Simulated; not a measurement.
SiH$_{2}$O: single-point calculation

- system: SiH$_{2}$O
- method: RPBE/6-31G*, RKS

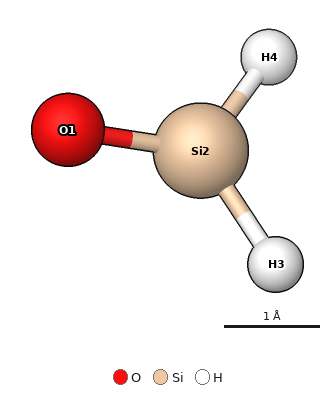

*The structure as given in the input (ball-and-stick view, seen at a tilt; atoms are numbered from 1 in the order of the input).*

Bond lengths as drawn: H–Si 1.45 to 1.46 Å and O–Si 1.51 Å.

## Input file
```yaml
basis:
  gaussian: {orbitals: "6-31G*"}
crystal:
  periodic: [false, false, false]
  atoms:
    - {symbol: O, position_ang: [0.219530, -0.109720, 0.568840]}
    - {symbol: Si, position_ang: [-0.780780, 1.007690, 0.720600]}
    - {symbol: H, position_ang: [-1.900810, 1.233730, -0.178760]}
    - {symbol: H, position_ang: [-0.720630, 1.992270, 1.790200]}
hamiltonian: {xc: {name: RPBE}}
```

Hardware: 1 thread of Intel Xeon @ 2.70GHz, 189 GiB of memory available, shared host.

Run as:
```bash
dft run run.yaml --threads 1 --pin off --max-ram 2610MiB --events-out events.jsonl --progress --plain --runs-dir runs
```

## The program's output
```
Functional definition: RPBE
  name "RPBE"
  parameter kappa = 0.804
  parameter beta = 0.06672455060314922
  exchange = rpbe_x(kappa = kappa, mu = beta*pi^2/3)
  correlation = pbe_c(beta = beta)
429 factors; their error is unknown
mean field evaluation 1: about -9946.6764 eV, gradient 6.6e1 eV
mean field evaluation 2: about -9824.5289 eV, gradient 2.0e2 eV
mean field evaluation 4: about -9954.8457 eV, gradient 1.0e1 eV
mean field evaluation 8: about -9955.1348 eV, gradient 1.1e-1 eV
mean field -9955.09662967 eV, -365.8430533335 hartree, gradient 8.2e-5 eV, S^2 0.000000; 0 other end points of the search recorded, 0 dependent functions left out
reference -9955.09665903 eV, -365.8430544125 hartree; 12, 12 occupied and 26, 26 virtual orbitals, 429 factors
Total energy: -9955.09665903 eV, -365.8430544125 hartree
```

## Summary

```csv
quantity,value
outcome,converged
total energy,−365.843054 hartree
basis functions,38
SCF solution under orbital rotations,stable
peak memory,0.083 GiB
```

Cost: the run behind this (4 atoms in its input) took 0.45 s on one thread of Intel Xeon at 2.7 GHz. The machine was shared with other jobs. The program was a development build.
